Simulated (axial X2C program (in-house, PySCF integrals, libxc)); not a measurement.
Relativistic diatomic calculation for AtSr⁺

AtSr⁺, single determinant with Ω = 0. The distance is the PBE0 minimum at charge 1. Computed at this level: expectation values, HF and Kohn-Sham, two-component X2C with atomic mean-field Coulomb and Gaunt terms, At dyall-cv3z, Sr dyall-cv3z (cores contracted) (axial X2C program (in-house, PySCF integrals, libxc)).

Input file:
```
{"zs": [85, 38], "q": 1, "bas": ["dyall-cv3z", "dyall-cv3z"], "r0": 3.32, "levels": ["PBE0", "HF", "TPSSh", "BHandHLYP", "PBE"], "nst": 2}
```

The line is the task of a batch: nuclear charges, charge, bases, the levels to run, a first guess of the distance and further settings. This report covers the levels named above. The log is that of the reference distance, started from orbitals converged before.

The run was one of a batch that the task file lists, launched with:
```bash
python <driver script> task.json out
```

Output:
```
two-component X2C + atomic mean field  PBE0
basis functions 281  fitting functions 1502  grid points 5805
iter        total energy     max residual
   1     -26062.395739999     4.02e-05
   2     -26062.395739999     4.91e-06
converged
one-electron -36745.54583814  Coulomb 10653.32957330  exact exchange -129.67102652  xc functional -396.98854137  nuclear repulsion 580.78232799  atomic mean-field constant -24.30223525
```

Expectation values by level of theory:

| quantity | PBE0 | HF | TPSSh | BHandHLYP | PBE |
| --- | --- | --- | --- | --- | --- |
| effective field for an electron dipole moment (GV/cm) | – | – | – | – | – |
| field gradient at the first nucleus (a.u.) | 3.99 | 2.87 | 3.64 | 3.89 | 4.09 |
| field gradient at the second nucleus (a.u.) | −0.686 | −0.708 | −0.672 | −0.691 | −0.710 |
| A∥/gI, first nucleus (MHz) | – | – | – | – | – |
| A∥/gI, second nucleus (MHz) | – | – | – | – | – |

Each column comes from one determinant, in a basis with contracted cores. A dash marks a value that vanishes by symmetry, wasn't computed or didn't converge. The spread over the levels shows only part of the uncertainty.

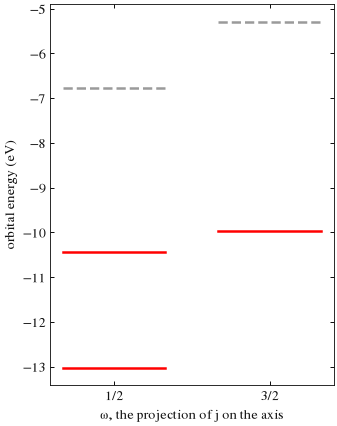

Fig. 1: Orbital energies (PBE0) near the frontier at 2.94 Å, filled (solid) and empty (dashed); the Kramers partners at −ω are degenerate and not drawn. The highest filled spinor (3/2; 82 % At p, 11 % Sr d) lies at −9.96 eV, the lowest empty one (1/2; 74 % Sr s, 12 % Sr p) at −6.77 eV.

Summary:

- outcome: converged
- hardware: 1 thread of INTEL XEON PLATINUM @ 2.10GHz (Emerald Rapids), 24 GiB of memory available, shared host
- wall time: 7.1 s
- peak memory: 0.73 GiB
